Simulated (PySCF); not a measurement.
# FeF₆ (-2): ligand-field states

Wanted: ligand-field states for FeF₆ (-2).

Programs: PySCF 2.14.0, with routines of our own; each step states its level. All values are computed. Atoms count from 0.

### Step 1. The system as given

7 atoms, charge -2, states of the metal's open shell are computed; geometry from: model geometry, bond lengths from ionic radii.

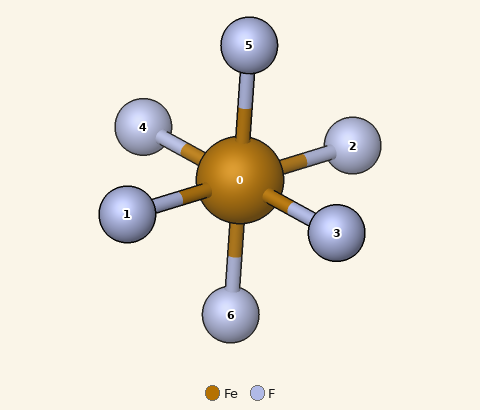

The starting geometry (iron orange, fluorine light blue); sticks join atoms by distance alone.

### Step 2. Ligand-field states: state-averaged CASSCF in water

The job: settings as JSON, then the geometry in Å.

```
{"job": {"kind": "lf", "basis": {"metal": "x2c-TZVPall", "ligand": "x2c-SVPall"}, "nevpt": true, "solvent": "water"}, "charge": -2, "metal": "Fe", "open_shell": "d4"}
Fe     0.000000     0.000000     0.000000
F      0.000000     0.000000     1.885000
F      0.000000     0.000000    -1.885000
F      1.885000     0.000000     0.000000
F     -1.885000     0.000000     0.000000
F      0.000000     1.885000     0.000000
F     -0.000000    -1.885000     0.000000
```

Method: state-averaged CASSCF of the metal d shell, SC-NEVPT2 on the averaged canonical orbitals, state-interaction spin-orbit coupling.

Command:

```bash
> OMP_NUM_THREADS=1 python lf_run.py task.json out
```

This one command runs all jobs of the session in turn.

Log:

```text
basis functions 132, electrons 82, active (4e, 5o)
stage 1: DIIS on the effective Fock matrix, level shift 0.30
cycle   1  E = -1862.2295251130  dE = -1.862e+03  max|g| = 3.504e+00
cycle   2  E = -1867.1219342574  dE = -4.892e+00  max|g| = 1.269e+00
cycle   3  E = -1867.6554228891  dE = -5.335e-01  max|g| = 7.516e-01
cycle   4  E = -1867.6636504268  dE = -8.228e-03  max|g| = 7.777e-01
cycle   5  E = -1867.9036600307  dE = -2.400e-01  max|g| = 4.566e-01
cycle   6  E = -1868.0658278690  dE = -1.622e-01  max|g| = 1.284e-01
cycle   7  E = -1868.0696170793  dE = -3.789e-03  max|g| = 1.008e-01
cycle   8  E = -1868.0062636168  dE =  6.335e-02  max|g| = 2.941e-01
cycle   9  E = -1867.0121740169  dE =  9.941e-01  max|g| = 1.347e+00
cycle  10  E = -1865.0979979878  dE =  1.914e+00  max|g| = 1.923e+00
cycle  11  E = -1863.9482882214  dE =  1.150e+00  max|g| = 2.276e+00
cycle  12  E = -1863.7249779720  dE =  2.233e-01  max|g| = 2.360e+00
cycle  13  E = -1863.6328225690  dE =  9.216e-02  max|g| = 2.410e+00
cycle  14  E = -1863.6875645803  dE = -5.474e-02  max|g| = 2.381e+00
cycle  15  E = -1863.7809076363  dE = -9.334e-02  max|g| = 2.339e+00
stage 2: quasi-Newton rotations from the point of smallest gradient
cycle  18  E = -1868.0829890650  dE = -1.337e-02  max|g| = 3.754e-02
cycle  19  E = -1868.0853038834  dE = -2.315e-03  max|g| = 8.511e-03
cycle  20  E = -1868.0854256471  dE = -1.218e-04  max|g| = 2.214e-03
cycle  21  E = -1868.0854424534  dE = -1.681e-05  max|g| = 6.212e-04
cycle  22  E = -1868.0854431952  dE = -7.418e-07  max|g| = 2.771e-04
cycle  23  E = -1868.0854433135  dE = -1.183e-07  max|g| = 5.469e-05
cycle  24  E = -1868.0854433178  dE = -4.348e-09  max|g| = 1.416e-05
cycle  25  E = -1868.0854433180  dE = -1.810e-10  max|g| = 1.532e-06
converged average energy = -1868.0854433180

 mult deg   label        CASSCF/cm-1   NEVPT2/cm-1
   3   3   3T1g                0.0           0.0
   5   2   5Eg            -10542.2         630.1
   1   3   1T2g            12353.9       12249.3
   1   2   1Eg             13782.9       14966.7
   3   2   3Eg             11006.1       21520.6
   1   1   1A1g            20513.9       23761.2
   3   3   3T1g            14246.3       24288.6
   3   3   3T2g            15190.3       25302.5
   3   1   3A1g            17342.4       26506.2
   3   1   3A2g            17391.4       27440.1
   5   3   5T2g             8549.3       28811.8
   3   2   3Eg             20394.6       29208.9
   1   3   1T2g            23745.2       33504.8
   1   1   1A2g            23608.3       34192.4
   1   3   1T1g            26231.4       35999.6
   1   2   1Eg             30086.1       37315.4
   3   3   3T1g            28031.5       41750.6
   3   3   3T2g            29069.2       45492.3
   3   3   3T1g            29281.7       46728.6
   3   3   3T2g            35521.5       47114.5
   3   3   3T2g            36945.3       50889.0
   1   1   1A1g            49310.1       52138.1
   1   3   1T1g            44499.0       53148.0
   3   2   3Eg             37781.5       53510.3
   1   3   1T2g            44942.8       54666.2
   1   1   1A1g            42150.0       55885.7
   1   2   1Eg             41135.5       56784.0
   1   3   1T2g            39143.7       57015.4
   3   3   3T1g            42938.6       60563.4
   1   3   1T2g            52090.0       64430.1
   3   3   3T1g            55532.6       65006.8
   1   1   1A2g            53856.3       66722.2
   1   3   1T1g            53833.8       69429.6
   3   1   3A2g            64591.2       74885.3
   3   3   3T1g            64302.6       74996.6
   1   2   1Eg             67931.0       77367.7
   1   3   1T1g            66704.7       80134.2
   3   3   3T2g            68130.1       82602.5
   1   3   1T2g            78283.9       88205.0
   1   3   1T2g            88145.2       93263.7
   1   2   1Eg             93414.0       95906.4
   1   1   1A1g            79822.1       99285.3
   1   1   1A1g           117400.5      115150.5

spin-orbit levels / cm-1
      0.00  x1  3T1g 0.82 5Eg 0.17
    245.50  x3  3T1g 0.81 5Eg 0.19
    623.32  x2  3T1g 0.74 5Eg 0.26
    716.56  x3  3T1g 0.81 5Eg 0.19
   1316.76  x1  5Eg 1.00
   1454.97  x3  5Eg 0.81 3T1g 0.19
   1555.86  x3  5Eg 0.81 3T1g 0.19
   1556.17  x2  5Eg 0.74 3T1g 0.26
   1579.71  x1  5Eg 0.83 3T1g 0.17
  12912.98  x3  1T2g 0.99
  15627.44  x2  1Eg 1.00
  22194.36  x3  3Eg 1.00
  22212.18  x3  3Eg 1.00
  24105.68  x1  3T1g 0.50 1A1g 0.49
  24689.44  x3  3T1g 0.99
  24798.25  x1  1A1g 0.51 3T1g 0.49
  25194.52  x2  3T1g 0.98
  25199.11  x3  3T1g 0.99
  25802.32  x3  3T2g 0.98
  25823.20  x2  3T2g 0.96
  26097.05  x3  3T2g 0.99
  26257.75  x1  3T2g 1.00
  27186.52  x3  3A1g 1.00
  27956.48  x3  3A2g 0.91 5T2g 0.09
  29175.61  x3  5T2g 0.86 3Eg 0.13
  29223.97  x3  5T2g 0.89 3Eg 0.10
```

It took 13 s on 1 thread of Arm Neoverse V1, shared host; peak memory 0.32 GiB.

Warnings kept with the result: strongly covalent, metal-shell active space is small for this complex.

Key values:

| quantity | value |
| --- | --- |
| spin-orbit constant ζ | 436 cm⁻¹ |

Powder susceptibility:

| T (K) | χT (cm³ K/mol) | μ(eff) |
| --- | --- | --- |
| 2 | 0.028 | 0.47 |
| 5 | 0.069 | 0.74 |
| 10 | 0.138 | 1.05 |
| 20 | 0.276 | 1.49 |
| 30 | 0.414 | 1.82 |
| 50 | 0.689 | 2.35 |
| 75 | 1.008 | 2.84 |
| 100 | 1.268 | 3.19 |
| 150 | 1.591 | 3.57 |
| 200 | 1.747 | 3.74 |
| 250 | 1.821 | 3.82 |
| 300 | 1.857 | 3.85 |

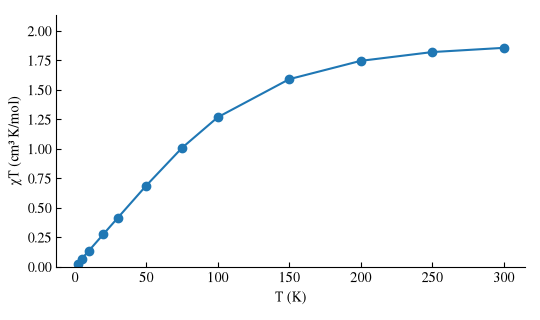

χT against temperature.

### Step 3. Ligand-field states: state-averaged CASSCF (bond length × 0.92) in water

The job: settings as JSON, then the geometry in Å.

```
{"job": {"kind": "lf", "basis": {"metal": "x2c-TZVPall", "ligand": "x2c-SVPall"}, "nevpt": true, "solvent": "water", "reuse": true}, "charge": -2, "metal": "Fe", "open_shell": "d4"}
Fe     0.000000     0.000000     0.000000
F      0.000000     0.000000     1.734200
F      0.000000     0.000000    -1.734200
F      1.734200     0.000000     0.000000
F     -1.734200     0.000000     0.000000
F      0.000000     1.734200     0.000000
F     -0.000000    -1.734200     0.000000
```

With the program's defaults for keys left out, this is: state-averaged CASSCF of the metal d shell, SC-NEVPT2 on the averaged canonical orbitals, state-interaction spin-orbit coupling.

Log:

```text
basis functions 132, electrons 82, active (4e, 5o)
start from the orbitals of the previous structure
stage 1: DIIS on the effective Fock matrix, level shift 0.30
cycle   1  E = -1864.1810587345  dE = -1.864e+03  max|g| = 4.709e+00
cycle   2  E = -1867.7473964055  dE = -3.566e+00  max|g| = 7.890e-01
cycle   3  E = -1867.7394420133  dE =  7.954e-03  max|g| = 5.749e-01
cycle   4  E = -1867.9854014527  dE = -2.460e-01  max|g| = 1.814e-01
cycle   5  E = -1867.9241850066  dE =  6.122e-02  max|g| = 4.362e-01
cycle   6  E = -1867.4344436949  dE =  4.897e-01  max|g| = 1.068e+00
cycle   7  E = -1866.7702202417  dE =  6.642e-01  max|g| = 1.518e+00
cycle   8  E = -1865.7894198188  dE =  9.808e-01  max|g| = 1.634e+00
cycle   9  E = -1866.9067099240  dE = -1.117e+00  max|g| = 1.208e+00
cycle  10  E = -1867.7309411142  dE = -8.242e-01  max|g| = 6.562e-01
cycle  11  E = -1868.0648576775  dE = -3.339e-01  max|g| = 4.440e-02
cycle  12  E = -1868.0321518234  dE =  3.271e-02  max|g| = 1.549e-01
cycle  13  E = -1867.9781392550  dE =  5.401e-02  max|g| = 2.139e-01
cycle  14  E = -1867.9839750115  dE = -5.836e-03  max|g| = 2.113e-01
cycle  15  E = -1867.9882326761  dE = -4.258e-03  max|g| = 1.769e-01
stage 2: quasi-Newton rotations from the point of smallest gradient
cycle  17  E = -1868.0675840476  dE = -2.726e-03  max|g| = 3.732e-02
cycle  18  E = -1868.0689134611  dE = -1.329e-03  max|g| = 9.955e-03
cycle  19  E = -1868.0690612641  dE = -1.478e-04  max|g| = 2.205e-03
cycle  20  E = -1868.0690686309  dE = -7.367e-06  max|g| = 5.485e-04
cycle  21  E = -1868.0690693798  dE = -7.489e-07  max|g| = 1.108e-04
cycle  22  E = -1868.0690693936  dE = -1.374e-08  max|g| = 3.006e-05
cycle  23  E = -1868.0690693947  dE = -1.143e-09  max|g| = 4.771e-06
converged average energy = -1868.0690693947

 mult deg   label        CASSCF/cm-1   NEVPT2/cm-1
   3   3   3T1g                0.0           0.0
   5   2   5Eg             -3385.2        5396.5
   1   3   1T2g            12469.0       11991.1
   1   2   1Eg             14218.2       14279.6
   1   1   1A1g            23460.4       24226.4
   3   2   3Eg             18161.6       26222.4
   3   3   3T1g            20724.9       28353.0
   3   3   3T2g            21773.5       29265.3
   3   1   3A1g            23912.4       30622.4
   3   1   3A2g            24460.1       31667.9
   3   2   3Eg             27439.8       33288.7
   5   3   5T2g            21217.2       37337.0
   1   3   1T2g            30477.8       37729.3
   1   1   1A2g            30529.4       38398.9
   1   3   1T1g            33211.8       40095.2
   1   2   1Eg             36456.6       41880.0
   3   3   3T1g            37463.0       46351.2
   3   3   3T2g            39817.8       48515.8
   1   1   1A1g            51559.5       54772.8
   3   3   3T2g            45808.3       55549.3
   3   3   3T1g            42413.4       56166.5
   1   3   1T1g            52661.0       57120.1
   1   3   1T2g            53821.2       59201.6
   3   3   3T2g            49928.7       61908.6
   3   2   3Eg             49849.7       62072.0
   1   1   1A1g            56989.1       65003.9
   1   3   1T2g            52041.7       65734.7
   1   2   1Eg             53865.6       65969.9
   3   3   3T1g            55951.8       66915.8
   1   3   1T2g            64464.8       74378.5
   1   1   1A2g            66513.8       75927.5
   1   3   1T1g            67358.5       77307.6
   3   3   3T1g            68498.1       77608.0
   3   1   3A2g            75879.0       82839.1
   1   2   1Eg             80218.8       86767.9
   3   3   3T1g            79411.6       88742.3
   1   3   1T1g            82174.0       95997.9
   1   3   1T2g            92624.1       97041.8
   3   3   3T2g            84836.1       97280.8
   1   2   1Eg            106274.3      105853.2
   1   3   1T2g           102648.8      109376.9
   1   1   1A1g            99294.5      114733.0
   1   1   1A1g           131714.4      130284.8

spin-orbit levels / cm-1
      0.00  x1  3T1g 0.99
    249.14  x3  3T1g 0.99
    671.60  x2  3T1g 0.99
    679.79  x3  3T1g 1.00
   5903.43  x1  5Eg 1.00
   5917.82  x3  5Eg 1.00
   5932.19  x2  5Eg 0.99
   5944.40  x3  5Eg 0.99
   5956.41  x1  5Eg 0.99
  12484.89  x3  1T2g 1.00
  14770.76  x2  1Eg 1.00
  24714.23  x1  1A1g 0.99
  26713.88  x3  3Eg 1.00
  26731.59  x3  3Eg 1.00
  28442.17  x1  3T1g 0.99
  28619.79  x3  3T1g 0.99
  29065.69  x2  3T1g 0.99
  29069.33  x3  3T1g 0.99
  29609.65  x3  3T2g 0.99
  29618.94  x2  3T2g 0.98
  29901.79  x3  3T2g 0.99
  30061.25  x1  3T2g 1.00
  31126.26  x3  3A1g 1.00
  32131.41  x3  3A2g 0.99
  33771.18  x3  3Eg 0.99
  33779.49  x3  3Eg 0.99
```

It took 9.3 s on 1 thread of Arm Neoverse V1, shared host; peak memory 0.32 GiB.

Warnings kept with the result: strongly covalent, metal-shell active space is small for this complex.

From this job:

| quantity | value |
| --- | --- |
| spin-orbit constant ζ | 438 cm⁻¹ |

Powder susceptibility:

| T (K) | χT (cm³ K/mol) | μ(eff) |
| --- | --- | --- |
| 2 | 0.025 | 0.45 |
| 20 | 0.251 | 1.42 |
| 100 | 1.155 | 3.04 |
| 300 | 1.648 | 3.63 |

### Step 4. Ligand-field states: state-averaged CASSCF (bond length × 0.95) in water

The job: settings as JSON, then the geometry in Å.

```
{"job": {"kind": "lf", "basis": {"metal": "x2c-TZVPall", "ligand": "x2c-SVPall"}, "nevpt": true, "solvent": "water", "reuse": true}, "charge": -2, "metal": "Fe", "open_shell": "d4"}
Fe     0.000000     0.000000     0.000000
F      0.000000     0.000000     1.790700
F      0.000000     0.000000    -1.790700
F      1.790700     0.000000     0.000000
F     -1.790700     0.000000     0.000000
F      0.000000     1.790700     0.000000
F     -0.000000    -1.790700     0.000000
```

With the program's defaults for keys left out, this is: state-averaged CASSCF of the metal d shell, SC-NEVPT2 on the averaged canonical orbitals, state-interaction spin-orbit coupling.

Log:

```text
basis functions 132, electrons 82, active (4e, 5o)
start from the orbitals of the previous structure
stage 1: DIIS on the effective Fock matrix, level shift 0.30
cycle   1  E = -1867.3094331072  dE = -1.867e+03  max|g| = 2.309e+00
cycle   2  E = -1868.0695664679  dE = -7.601e-01  max|g| = 2.379e-01
cycle   3  E = -1868.0712477682  dE = -1.681e-03  max|g| = 1.375e-01
cycle   4  E = -1868.0810924603  dE = -9.845e-03  max|g| = 1.214e-01
cycle   5  E = -1868.0611334093  dE =  1.996e-02  max|g| = 1.393e-01
cycle   6  E = -1868.0626202619  dE = -1.487e-03  max|g| = 1.362e-01
cycle   7  E = -1868.0580014935  dE =  4.619e-03  max|g| = 1.450e-01
cycle   8  E = -1868.0530449579  dE =  4.957e-03  max|g| = 1.506e-01
cycle   9  E = -1868.0180493843  dE =  3.500e-02  max|g| = 1.981e-01
cycle  10  E = -1867.9195883456  dE =  9.846e-02  max|g| = 2.866e-01
cycle  11  E = -1867.5377763909  dE =  3.818e-01  max|g| = 6.395e-01
cycle  12  E = -1866.5046533253  dE =  1.033e+00  max|g| = 1.347e+00
cycle  13  E = -1865.1163765848  dE =  1.388e+00  max|g| = 1.797e+00
cycle  14  E = -1864.4033391844  dE =  7.130e-01  max|g| = 2.093e+00
cycle  15  E = -1863.9964952456  dE =  4.068e-01  max|g| = 2.273e+00
stage 2: quasi-Newton rotations from the point of smallest gradient
cycle  18  E = -1868.0917499620  dE = -1.066e-02  max|g| = 4.151e-02
cycle  19  E = -1868.0930633608  dE = -1.313e-03  max|g| = 4.194e-03
cycle  20  E = -1868.0931212685  dE = -5.791e-05  max|g| = 1.518e-03
cycle  21  E = -1868.0931294097  dE = -8.141e-06  max|g| = 5.306e-04
cycle  22  E = -1868.0931297516  dE = -3.419e-07  max|g| = 1.642e-04
cycle  23  E = -1868.0931297883  dE = -3.665e-08  max|g| = 3.266e-05
cycle  24  E = -1868.0931297911  dE = -2.881e-09  max|g| = 7.813e-06
converged average energy = -1868.0931297911

 mult deg   label        CASSCF/cm-1   NEVPT2/cm-1
   3   3   3T1g                0.0           0.0
   5   2   5Eg             -6446.4        3033.6
   1   3   1T2g            12428.0       12070.2
   1   2   1Eg             14086.8       14487.1
   1   1   1A1g            22312.2       23894.9
   3   2   3Eg             15143.9       23925.2
   3   3   3T1g            17934.5       26272.8
   3   3   3T2g            18949.8       27211.6
   3   1   3A1g            21100.2       28529.0
   3   1   3A2g            21438.9       29504.0
   3   2   3Eg             24464.4       31199.6
   5   3   5T2g            15661.3       33010.0
   1   3   1T2g            27614.0       35609.0
   1   1   1A2g            27595.9       36279.4
   1   3   1T1g            30253.9       38007.1
   1   2   1Eg             33712.1       39679.3
   3   3   3T1g            33472.1       44018.3
   3   3   3T2g            35461.1       47351.5
   3   3   3T2g            41306.7       50203.1
   3   3   3T1g            36730.1       51563.2
   1   3   1T1g            49282.7       55082.4
   1   1   1A1g            48185.3       56188.0
   1   3   1T2g            50136.8       56724.5
   3   3   3T2g            44156.6       57323.1
   1   1   1A1g            52947.1       57710.6
   3   2   3Eg             44563.0       57801.1
   1   2   1Eg             48328.8       61494.4
   1   3   1T2g            46479.9       61621.1
   3   3   3T1g            50472.9       63665.6
   1   3   1T2g            59063.2       69702.9
   1   1   1A2g            61037.8       71474.4
   3   3   3T1g            62657.4       71776.1
   1   3   1T1g            61611.1       73415.0
   3   1   3A2g            70931.9       78847.0
   3   3   3T1g            72749.5       82132.8
   1   2   1Eg             74904.8       82302.3
   1   3   1T1g            75125.2       88549.3
   3   3   3T2g            77395.3       90345.0
   1   3   1T2g            86629.9       93159.0
   1   2   1Eg            100781.7      101253.6
   1   3   1T2g            96051.4      101720.2
   1   1   1A1g            90578.4      107809.8
   1   1   1A1g           125350.6      123114.4

spin-orbit levels / cm-1
      0.00  x1  3T1g 0.97
    251.52  x3  3T1g 0.98
    670.64  x2  3T1g 0.98
    691.06  x3  3T1g 0.99
   3571.57  x1  5Eg 1.00
   3599.13  x3  5Eg 0.99
   3626.34  x2  5Eg 0.98
   3645.30  x3  5Eg 0.98
   3664.14  x1  5Eg 0.97
  12590.53  x3  1T2g 1.00
  15004.88  x2  1Eg 1.00
  24382.75  x1  1A1g 0.97 3T1g 0.03
  24448.69  x3  3Eg 1.00
  24466.32  x3  3Eg 1.00
  26393.24  x1  3T1g 0.96 1A1g 0.03
  26554.16  x3  3T1g 0.99
  27021.62  x2  3T1g 0.98
  27025.89  x3  3T1g 0.99
  27579.07  x3  3T2g 0.99
  27592.92  x2  3T2g 0.98
  27872.11  x3  3T2g 0.99
  28031.72  x1  3T2g 1.00
  29062.55  x3  3A1g 1.00
  29967.52  x3  3A2g 0.97
  31682.81  x3  3Eg 0.96 5T2g 0.03
  31697.32  x3  3Eg 0.97
```

Run time: 9.3 s. Hardware: 1 thread of Arm Neoverse V1, shared host; peak memory 0.33 GiB.

Warnings kept with the result: strongly covalent, metal-shell active space is small for this complex.

Key values:

| quantity | value |
| --- | --- |
| spin-orbit constant ζ | 437 cm⁻¹ |

Powder susceptibility:

| T (K) | χT (cm³ K/mol) | μ(eff) |
| --- | --- | --- |
| 2 | 0.025 | 0.45 |
| 20 | 0.253 | 1.42 |
| 100 | 1.169 | 3.06 |
| 300 | 1.681 | 3.67 |

[end of part 1 of 3]
